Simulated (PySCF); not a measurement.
# Si4H10O: geometry relaxation

Si4H10O, computed with PBE0-D3(BJ)/def2-SVP geometry optimisation, gas phase (PySCF 2.14.0).

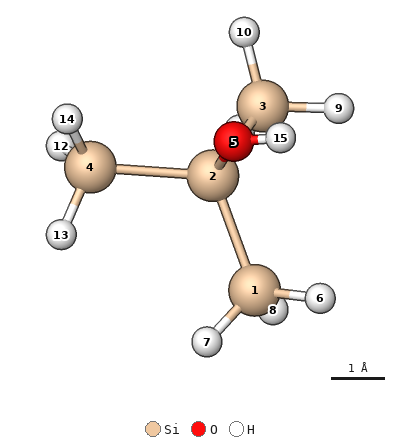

Fig. 1: The input geometry (ball-and-stick view, seen at a tilt; atoms are numbered from 1 in the order of the input). Bond lengths as drawn: H–O 0.95 Å, H–Si 1.44 to 1.49 Å, O–Si 1.66 Å and Si–Si 2.34 to 2.36 Å.

Key numbers

| quantity | value |
| --- | --- |
| outcome | converged |
| total energy | −1238.240425 hartree |
| dipole moment | 1.06 D |
| point group | C1 |
| hardware | 1 CPU thread, shared host |
| wall time | 3 min |
| peak memory | 0.7 GiB |

The input
```
{"job": {"xc": "PBE0", "basis": "def2-SVP", "d3": "d3bj", "grid": 2, "kind": "geom", "shake": 0.01}, "charge": 0, "multiplicity": 1}
Si    -1.289601    -1.433019     1.167334
Si    -0.109489    -0.039097    -0.300285
Si    -0.269461     2.216581     0.300691
Si     2.083403    -0.779323    -0.777343
O     -0.768472    -0.207301    -1.816491
H     -2.723863    -1.566213     0.775858
H     -0.772324    -2.773049     1.274226
H     -1.310670    -0.851728     2.516214
H     -1.634733     2.686643     0.516644
H      0.331279     3.152216    -0.648332
H      0.430174     2.451551     1.589568
H      3.050544     0.050990    -0.077207
H      2.251506    -2.144493    -0.316110
H      2.402715    -0.766703    -2.183117
H     -1.681933    -0.022426    -2.006979
```

The first line tells a small driver script what to run in PySCF; the rest is the geometry in Å.

Command:
```bash
OMP_NUM_THREADS=1 python <driver script> task.json out
```

What the program printed
```
step   0  E = -1238.22773472  max force = 0.020714
step   1  E = -1238.23780215  max force = 0.002337
step   2  E = -1238.23813077  max force = 0.000622
step   3  E = -1238.23837329  max force = 0.001214
step   4  E = -1238.23858138  max force = 0.001129
step   5  E = -1238.23891664  max force = 0.001308
step   6  E = -1238.23922324  max force = 0.001875
step   7  E = -1238.23957797  max force = 0.001674
step   8  E = -1238.23991516  max force = 0.001793
step   9  E = -1238.24014827  max force = 0.002263
step  10  E = -1238.24027100  max force = 0.001523
step  11  E = -1238.24031584  max force = 0.000726
step  12  E = -1238.24033597  max force = 0.000386
step  13  E = -1238.24035832  max force = 0.000988
step  14  E = -1238.24038235  max force = 0.001276
step  15  E = -1238.24040416  max force = 0.001129
step  16  E = -1238.24041790  max force = 0.000474
step  17  E = -1238.24042508  max force = 0.000284
optimisation converged
```

Trajectory as extended XYZ (Å, eV, eV/Å), 15 of the 18 frames kept, from step=0 to step=17
```
15
Properties=species:S:1:pos:R:3:forces:R:3 step=0 energy=-33693.89287
Si   -1.2896   -1.4330    1.1673   -0.4584   0.7117   0.0131
Si   -0.1095   -0.0391   -0.3003    0.1602  -0.0097  -0.2348
Si   -0.2695    2.2166    0.3007    0.4430  -0.1822   0.6249
Si    2.0834   -0.7793   -0.7773   -0.6545   0.3300   0.6993
O    -0.7685   -0.2073   -1.8165    0.1630  -0.2736  -0.8544
H    -2.7239   -1.5662    0.7759   -0.0835   0.1124  -0.2224
H    -0.7723   -2.7731    1.2742    0.5217  -1.0095  -0.0201
H    -1.3107   -0.8517    2.5162    0.0723   0.2203   0.5420
H    -1.6347    2.6866    0.5166   -0.7954   0.0313   0.0132
H     0.3313    3.1522   -0.6483    0.3199   0.2329  -0.6124
H     0.4302    2.4516    1.5896    0.1567  -0.0495   0.2590
H     3.0505    0.0510   -0.0772    0.5852   0.4669   0.4240
H     2.2515   -2.1445   -0.3161    0.0704  -0.8661   0.3424
H     2.4027   -0.7667   -2.1831    0.0217   0.1583  -1.0651
H    -1.6819   -0.0224   -2.0070   -0.5223   0.1269   0.0913
15
Properties=species:S:1:pos:R:3:forces:R:3 step=1 energy=-33694.16682
Si   -1.2861   -1.3927    1.1727   -0.0312   0.1202  -0.0393
Si   -0.1483   -0.0524   -0.4050   -0.0458   0.0093  -0.0513
Si   -0.2348    2.1939    0.2984   -0.0185  -0.0475  -0.0407
Si    2.0796   -0.7583   -0.6866   -0.0807   0.0015   0.0632
O    -0.8463   -0.2419   -1.9338    0.1141  -0.0108   0.0829
H    -2.7180   -1.4810    0.7370   -0.0057  -0.0206   0.0314
H    -0.7122   -2.7666    1.2364    0.0031  -0.1098  -0.0104
H    -1.2528   -0.8026    2.5481    0.0310   0.0202  -0.0128
H    -1.6631    2.6087    0.4754    0.0006   0.0454  -0.0165
H     0.4033    3.0733   -0.7297   -0.0161   0.0386   0.0094
H     0.4725    2.3813    1.6043    0.0041  -0.0465  -0.0106
H     3.0488    0.1000    0.0594   -0.0284   0.0662   0.0266
H     2.2557   -2.1595   -0.2032    0.0007  -0.0734  -0.0190
H     2.3746   -0.6871   -2.1441    0.0718   0.0007  -0.0971
H    -1.7839   -0.0408   -2.0147    0.0012   0.0067   0.0843
15
Properties=species:S:1:pos:R:3:forces:R:3 step=2 energy=-33694.17576
Si   -1.2871   -1.3910    1.1691    0.0025   0.0284  -0.0017
Si   -0.1495   -0.0560   -0.4104    0.0008  -0.0001   0.0039
Si   -0.2363    2.1893    0.2892   -0.0120  -0.0108  -0.0246
Si    2.0774   -0.7585   -0.6874   -0.0099  -0.0059   0.0151
O    -0.8469   -0.2467   -1.9338    0.0248  -0.0217  -0.0266
H    -2.7259   -1.4727    0.7561   -0.0043  -0.0041   0.0198
H    -0.7266   -2.7763    1.2297   -0.0205  -0.0160  -0.0133
H    -1.2287   -0.7941    2.5405    0.0243   0.0056  -0.0005
H    -1.6606    2.6193    0.4671    0.0052   0.0192  -0.0113
H     0.4067    3.0791   -0.7276   -0.0076   0.0144   0.0085
H     0.4718    2.3556    1.5967    0.0057  -0.0236   0.0069
H     3.0214    0.1144    0.0772   -0.0196   0.0176   0.0137
H     2.2591   -2.1651   -0.2117   -0.0013  -0.0067  -0.0257
H     2.4004   -0.6770   -2.1443    0.0301   0.0040   0.0040
H    -1.7859   -0.0460   -1.9958   -0.0181  -0.0001   0.0320
15
Properties=species:S:1:pos:R:3:forces:R:3 step=4 energy=-33694.18802
Si   -1.2839   -1.3778    1.1652    0.0220  -0.0451   0.0436
Si   -0.1652   -0.0718   -0.4478    0.0039  -0.0190  -0.0314
Si   -0.2378    2.1692    0.2602    0.0034   0.0384   0.0088
Si    2.0721   -0.7481   -0.6818    0.0447   0.0235  -0.0110
O    -0.8730   -0.2757   -1.9628   -0.0581  -0.0173  -0.0279
H    -2.7494   -1.4073    0.8520   -0.0016   0.0323  -0.0001
H    -0.7884   -2.7921    1.1915   -0.0117   0.0476  -0.0122
H    -1.1068   -0.7804    2.5265    0.0093  -0.0198   0.0071
H    -1.6495    2.6403    0.4355   -0.0016  -0.0221   0.0062
H     0.4305    3.0824   -0.7189    0.0180  -0.0195  -0.0001
H     0.4653    2.2683    1.5780   -0.0067   0.0158   0.0065
H     2.9339    0.1358    0.1661    0.0097  -0.0449   0.0094
H     2.2664   -2.1691   -0.2531   -0.0048   0.0266  -0.0032
H     2.4930   -0.6076   -2.1119   -0.0278   0.0186   0.0463
H    -1.8181   -0.0914   -1.9840    0.0011  -0.0152  -0.0420
15
Properties=species:S:1:pos:R:3:forces:R:3 step=5 energy=-33694.19715
Si   -1.2744   -1.3606    1.1672    0.0201  -0.0515   0.0375
Si   -0.1851   -0.0877   -0.4900   -0.0180  -0.0032  -0.0673
Si   -0.2400    2.1501    0.2318   -0.0032   0.0423   0.0041
Si    2.0652   -0.7318   -0.6704    0.0380   0.0219  -0.0092
O    -0.9026   -0.3120   -1.9993   -0.0356  -0.0089   0.0524
H    -2.7583   -1.3102    0.9642    0.0012   0.0413  -0.0053
H    -0.8585   -2.7997    1.1442    0.0017   0.0380  -0.0098
H    -0.9618   -0.7879    2.5149    0.0005  -0.0253   0.0072
H    -1.6422    2.6504    0.3993   -0.0068  -0.0303   0.0117
H     0.4613    3.0739   -0.7134    0.0245  -0.0271  -0.0048
H     0.4480    2.1969    1.5611   -0.0104   0.0320   0.0031
H     2.8520    0.1246    0.2736    0.0210  -0.0557   0.0091
H     2.2653   -2.1695   -0.3073   -0.0060   0.0160   0.0060
H     2.5730   -0.5086   -2.0601   -0.0411   0.0254   0.0268
H    -1.8529   -0.1534   -2.0011    0.0142  -0.0149  -0.0614
15
Properties=species:S:1:pos:R:3:forces:R:3 step=6 energy=-33694.20549
Si   -1.2612   -1.3442    1.1733    0.0131  -0.0351   0.0150
Si   -0.2026   -0.1011   -0.5248   -0.0239   0.0273  -0.0502
Si   -0.2454    2.1369    0.2044   -0.0141   0.0256  -0.0102
Si    2.0578   -0.7166   -0.6563    0.0118  -0.0014  -0.0019
O    -0.9244   -0.3479   -2.0292    0.0022  -0.0040   0.0964
H    -2.7496   -1.1988    1.0794    0.0028   0.0329  -0.0034
H    -0.9360   -2.8029    1.0951    0.0059   0.0097  -0.0084
H    -0.8154   -0.8186    2.5023   -0.0041  -0.0210   0.0057
H    -1.6421    2.6563    0.3566   -0.0079  -0.0236   0.0081
H     0.4901    3.0603   -0.7147    0.0189  -0.0224  -0.0073
H     0.4204    2.1530    1.5460   -0.0095   0.0352   0.0000
H     2.7808    0.0815    0.3843    0.0201  -0.0424   0.0082
H     2.2608   -2.1717   -0.3773   -0.0050  -0.0020   0.0007
H     2.6346   -0.3947   -1.9972   -0.0303   0.0282  -0.0001
H    -1.8789   -0.2171   -2.0274    0.0199  -0.0071  -0.0526
15
Properties=species:S:1:pos:R:3:forces:R:3 step=7 energy=-33694.21514
Si   -1.2448   -1.3302    1.1861    0.0050   0.0038  -0.0144
Si   -0.2148   -0.1109   -0.5463   -0.0148   0.0563   0.0170
Si   -0.2571    2.1330    0.1744   -0.0200  -0.0099  -0.0253
Si    2.0517   -0.7056   -0.6392   -0.0254  -0.0345   0.0052
O    -0.9335   -0.3827   -2.0468    0.0418  -0.0048   0.0861
H    -2.7193   -1.0656    1.2094    0.0013   0.0085   0.0029
H    -1.0352   -2.8026    1.0385   -0.0004  -0.0271  -0.0081
H    -0.6608   -0.8863    2.4908   -0.0043  -0.0088   0.0040
H    -1.6535    2.6604    0.2952   -0.0054  -0.0066  -0.0031
H     0.5144    3.0429   -0.7282    0.0028  -0.0072  -0.0085
H     0.3755    2.1490    1.5320   -0.0051   0.0256  -0.0023
H     2.7213   -0.0117    0.5056    0.0102  -0.0111   0.0086
H     2.2543   -2.1783   -0.4835   -0.0029  -0.0193  -0.0176
H     2.6820   -0.2547   -1.9151    0.0005   0.0272  -0.0257
H    -1.8912   -0.2822   -2.0583    0.0167   0.0077  -0.0187
15
Properties=species:S:1:pos:R:3:forces:R:3 step=8 energy=-33694.22432
Si   -1.2324   -1.3262    1.2042    0.0019   0.0443  -0.0295
Si   -0.2137   -0.1116   -0.5386    0.0019   0.0524   0.0922
Si   -0.2736    2.1439    0.1503   -0.0108  -0.0425  -0.0259
Si    2.0517   -0.7069   -0.6256   -0.0465  -0.0447   0.0087
O    -0.9206   -0.4008   -2.0390    0.0572  -0.0144   0.0192
H    -2.6805   -0.9585    1.3171   -0.0046  -0.0185   0.0084
H    -1.1290   -2.8003    0.9876   -0.0121  -0.0452  -0.0090
H    -0.5526   -0.9782    2.4913   -0.0010   0.0036   0.0015
H    -1.6767    2.6612    0.2254   -0.0016   0.0098  -0.0149
H     0.5218    3.0298   -0.7553   -0.0147   0.0102  -0.0084
H     0.3229    2.2020    1.5228    0.0001   0.0069  -0.0034
H     2.7015   -0.1390    0.5966    0.0001   0.0188   0.0093
H     2.2446   -2.1886   -0.6073   -0.0041  -0.0225  -0.0361
H     2.7045   -0.1330   -1.8383    0.0319   0.0192  -0.0330
H    -1.8787   -0.3195   -2.0766    0.0023   0.0227   0.0210
15
Properties=species:S:1:pos:R:3:forces:R:3 step=10 energy=-33694.23400
Si   -1.2300   -1.3376    1.2294   -0.0006   0.0217  -0.0051
Si   -0.1885   -0.0972   -0.4809    0.0240  -0.0049   0.0783
Si   -0.2948    2.1735    0.1336    0.0065  -0.0120  -0.0030
Si    2.0630   -0.7295   -0.6192   -0.0072   0.0000   0.0030
O    -0.8737   -0.3872   -1.9894    0.0013  -0.0315  -0.0664
H    -2.6587   -0.9152    1.3889   -0.0041  -0.0165  -0.0009
H    -1.1987   -2.8038    0.9351   -0.0039  -0.0052  -0.0039
H    -0.5179   -1.0879    2.5220    0.0020   0.0061  -0.0025
H    -1.7141    2.6518    0.1400    0.0001   0.0071  -0.0083
H     0.4949    3.0278   -0.8070   -0.0124   0.0095  -0.0024
H     0.2630    2.3346    1.5136    0.0018  -0.0057  -0.0009
H     2.7439   -0.3074    0.6450   -0.0052   0.0088   0.0012
H     2.2101   -2.2103   -0.7647   -0.0074  -0.0010  -0.0189
H     2.7187   -0.0489   -1.7773    0.0168  -0.0032   0.0023
H    -1.8283   -0.2882   -2.0546   -0.0118   0.0268   0.0271
15
Properties=species:S:1:pos:R:3:forces:R:3 step=11 energy=-33694.23522
Si   -1.2301   -1.3409    1.2330   -0.0011  -0.0025   0.0060
Si   -0.1813   -0.0944   -0.4669    0.0171  -0.0046   0.0200
Si   -0.2974    2.1791    0.1308    0.0038   0.0050   0.0003
Si    2.0660   -0.7367   -0.6188    0.0072   0.0066  -0.0015
O    -0.8662   -0.3802   -1.9780   -0.0166  -0.0259  -0.0373
H    -2.6599   -0.9232    1.3935   -0.0009  -0.0036  -0.0048
H    -1.2007   -2.8053    0.9260    0.0042   0.0058   0.0006
H    -0.5200   -1.1015    2.5287   -0.0007   0.0028  -0.0008
H    -1.7201    2.6482    0.1255   -0.0001  -0.0004   0.0007
H     0.4836    3.0307   -0.8196   -0.0025   0.0014   0.0005
H     0.2560    2.3604    1.5097    0.0009  -0.0015   0.0011
H     2.7522   -0.3427    0.6518   -0.0041  -0.0042   0.0006
H     2.1967   -2.2155   -0.7982   -0.0035   0.0028  -0.0038
H     2.7296   -0.0414   -1.7643    0.0013  -0.0018   0.0093
H    -1.8193   -0.2621   -2.0387   -0.0050   0.0201   0.0093
15
Properties=species:S:1:pos:R:3:forces:R:3 step=12 energy=-33694.23577
Si   -1.2290   -1.3424    1.2337    0.0003  -0.0110   0.0075
Si   -0.1786   -0.0939   -0.4628    0.0066   0.0010  -0.0198
Si   -0.2975    2.1807    0.1291    0.0014   0.0084   0.0017
Si    2.0667   -0.7411   -0.6184    0.0083   0.0051  -0.0041
O    -0.8671   -0.3765   -1.9747   -0.0177  -0.0176  -0.0005
H    -2.6607   -0.9307    1.3920    0.0001   0.0028  -0.0052
H    -1.1955   -2.8061    0.9236    0.0069   0.0063   0.0031
H    -0.5213   -1.1030    2.5307   -0.0029   0.0011   0.0010
H    -1.7217    2.6457    0.1217   -0.0003  -0.0037   0.0049
H     0.4776    3.0326   -0.8258    0.0028  -0.0025   0.0014
H     0.2561    2.3691    1.5070    0.0004   0.0011   0.0012
H     2.7510   -0.3640    0.6583   -0.0030  -0.0091   0.0019
H     2.1887   -2.2183   -0.8163   -0.0001   0.0026   0.0028
H     2.7387   -0.0373   -1.7537   -0.0040   0.0017   0.0081
H    -1.8183   -0.2403   -2.0297    0.0011   0.0139  -0.0038
15
Properties=species:S:1:pos:R:3:forces:R:3 step=13 energy=-33694.23638
Si   -1.2268   -1.3438    1.2336    0.0028  -0.0116   0.0045
Si   -0.1772   -0.0941   -0.4624   -0.0065   0.0063  -0.0508
Si   -0.2964    2.1812    0.1277   -0.0004   0.0062   0.0033
Si    2.0663   -0.7465   -0.6181    0.0035   0.0013  -0.0057
O    -0.8724   -0.3728   -1.9738   -0.0113  -0.0061   0.0411
H    -2.6615   -0.9409    1.3861    0.0002   0.0059  -0.0039
H    -1.1836   -2.8073    0.9248    0.0068   0.0026   0.0049
H    -0.5238   -1.0984    2.5321   -0.0048   0.0001   0.0021
H    -1.7220    2.6422    0.1227   -0.0001  -0.0043   0.0067
H     0.4722    3.0339   -0.8316    0.0059  -0.0042   0.0017
H     0.2604    2.3737    1.5037    0.0001   0.0022   0.0002
H     2.7433   -0.3915    0.6686   -0.0018  -0.0103   0.0031
H     2.1802   -2.2212   -0.8376    0.0034   0.0008   0.0053
H     2.7505   -0.0304   -1.7381   -0.0048   0.0053   0.0039
H    -1.8200   -0.2096   -2.0231    0.0071   0.0057  -0.0163
15
Properties=species:S:1:pos:R:3:forces:R:3 step=15 energy=-33694.23762
Si   -1.2222   -1.3455    1.2319    0.0030   0.0034  -0.0054
Si   -0.1794   -0.0960   -0.4696   -0.0192   0.0028  -0.0384
Si   -0.2903    2.1780    0.1288   -0.0011  -0.0034   0.0034
Si    2.0613   -0.7578   -0.6202   -0.0078  -0.0047  -0.0040
O    -0.8895   -0.3674   -1.9762    0.0089   0.0100   0.0580
H    -2.6651   -0.9646    1.3622   -0.0011   0.0008  -0.0002
H    -1.1473   -2.8111    0.9421    0.0000  -0.0055   0.0036
H    -0.5389   -1.0722    2.5352   -0.0032   0.0015   0.0017
H    -1.7172    2.6351    0.1411    0.0011   0.0017   0.0020
H     0.4669    3.0330   -0.8373    0.0024  -0.0004   0.0004
H     0.2799    2.3695    1.4993    0.0016  -0.0015  -0.0005
H     2.7127   -0.4597    0.6939    0.0013  -0.0017   0.0029
H     2.1673   -2.2244   -0.8903    0.0039  -0.0016  -0.0020
H     2.7741   -0.0050   -1.6967    0.0017   0.0057  -0.0031
H    -1.8231   -0.1376   -2.0295    0.0087  -0.0070  -0.0185
15
Properties=species:S:1:pos:R:3:forces:R:3 step=16 energy=-33694.23800
Si   -1.2230   -1.3452    1.2311    0.0006   0.0077  -0.0049
Si   -0.1817   -0.0969   -0.4728   -0.0127  -0.0028  -0.0062
Si   -0.2871    2.1757    0.1320    0.0003  -0.0041   0.0019
Si    2.0587   -0.7602   -0.6224   -0.0065  -0.0032  -0.0004
O    -0.8932   -0.3674   -1.9774    0.0114   0.0071   0.0244
H    -2.6692   -0.9728    1.3502   -0.0013  -0.0026   0.0000
H    -1.1354   -2.8125    0.9535   -0.0022  -0.0043   0.0012
H    -0.5504   -1.0578    2.5370   -0.0011   0.0021  -0.0002
H    -1.7131    2.6351    0.1526    0.0013   0.0039  -0.0006
H     0.4686    3.0314   -0.8347   -0.0007   0.0019   0.0000
H     0.2896    2.3620    1.5005    0.0019  -0.0034  -0.0002
H     2.7020   -0.4805    0.6998    0.0017   0.0015   0.0006
H     2.1662   -2.2234   -0.9095    0.0010  -0.0006  -0.0054
H     2.7784    0.0066   -1.6844    0.0029   0.0028  -0.0025
H    -1.8213   -0.1197   -2.0408    0.0032  -0.0060  -0.0077
15
Properties=species:S:1:pos:R:3:forces:R:3 step=17 energy=-33694.23819
Si   -1.2258   -1.3446    1.2305   -0.0021   0.0065  -0.0016
Si   -0.1831   -0.0976   -0.4735   -0.0049  -0.0050   0.0146
Si   -0.2847    2.1741    0.1356    0.0011  -0.0016  -0.0005
Si    2.0573   -0.7606   -0.6242   -0.0016   0.0001   0.0017
O    -0.8919   -0.3684   -1.9778    0.0080   0.0021  -0.0072
H    -2.6740   -0.9773    1.3417   -0.0009  -0.0031  -0.0009
H    -1.1314   -2.8131    0.9614   -0.0019  -0.0016  -0.0006
H    -0.5610   -1.0482    2.5385    0.0004   0.0019  -0.0009
H    -1.7094    2.6372    0.1607    0.0015   0.0033  -0.0009
H     0.4713    3.0303   -0.8305   -0.0018   0.0018   0.0004
H     0.2958    2.3553    1.5031    0.0017  -0.0034   0.0006
H     2.6989   -0.4901    0.7008    0.0018   0.0015  -0.0007
H     2.1667   -2.2216   -0.9219   -0.0014   0.0001  -0.0054
H     2.7782    0.0146   -1.6796    0.0015   0.0005  -0.0005
H    -1.8178   -0.1156   -2.0502   -0.0014  -0.0030   0.0019
```

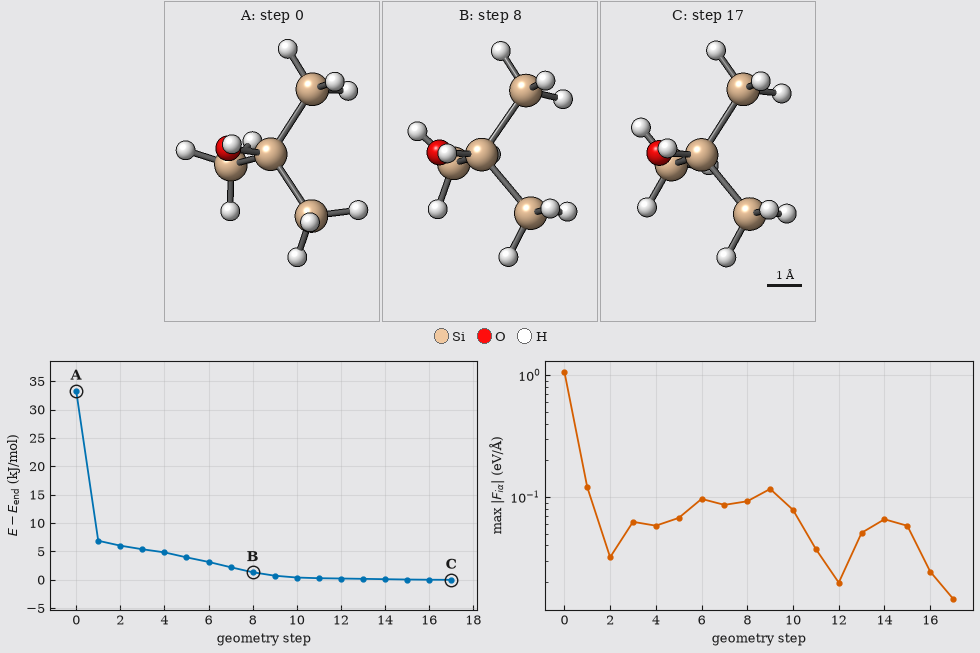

Fig. 2: Frames of the relaxation (ball-and-stick view, seen at a tilt) above the curves, on which the letters mark them (steps are counted from 0).

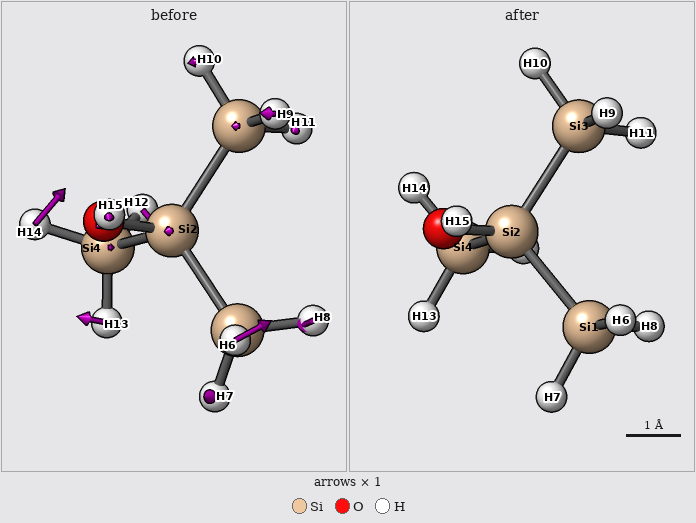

Fig. 3: Before (left) and after (right) the relaxation, at one scale (ball-and-stick view, seen at a tilt). The pink arrows give the displacements, at true length. H14 moves most after the best rigid fit: 1.00 Å. Largest moves by element: H 1.00 Å, O 0.27 Å, Si 0.20 Å. Distances before and after: Si1–H7 1.440 → 1.496 Å, Si4–H14 1.442 → 1.495 Å, Si4–H13 1.451 → 1.495 Å, Si4–H12 1.454 → 1.497 Å. Among the angles that change: Si4–Si2–O5 98.7° → 107.4°, Si2–O5–H15 122.9° → 115.4°, Si1–Si2–Si4 114.0° → 108.7°. The energy falls by 33.3 kJ/mol in 17 geometry steps. The largest force component goes from 1.1 to 0.015 eV/Å. (Atoms are counted from 1 in the order of the input.)

Hardware: one thread of Arm Neoverse V1. The machine was shared with other jobs.
